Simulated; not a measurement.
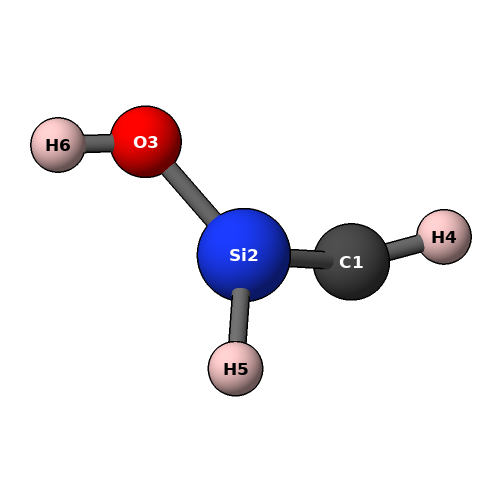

The questions are on Mulliken charges. Charge +1, singlet. The computed structure is the end point of a PBE-D4/def2-SVP optimisation. No frequency run is at hand to confirm it as a minimum. Properties computed with RKS PBE-D4/def2-SVP.

Which atom carries the highest charge (most positive or least negative)?

Answer. Si2 (0.67 e).

And the lowest?

Answer. O3 (−0.24 e).

Give the Mulliken charges atom by atom.

| atom | value (e) |
| --- | --- |
| C1 | 0.02 |
| Si2 | 0.67 |
| O3 | −0.24 |
| H4 | 0.20 |
| H5 | 0.09 |
| H6 | 0.27 |

Mulliken values depend strongly on the basis set and can even reverse the polarity of a bond.

Cost: the run behind this (6 atoms in its input) took 10 s (wall time) on 2 threads of Arm Neoverse V2. The host was shared, so the time is rough. The program was a development build.
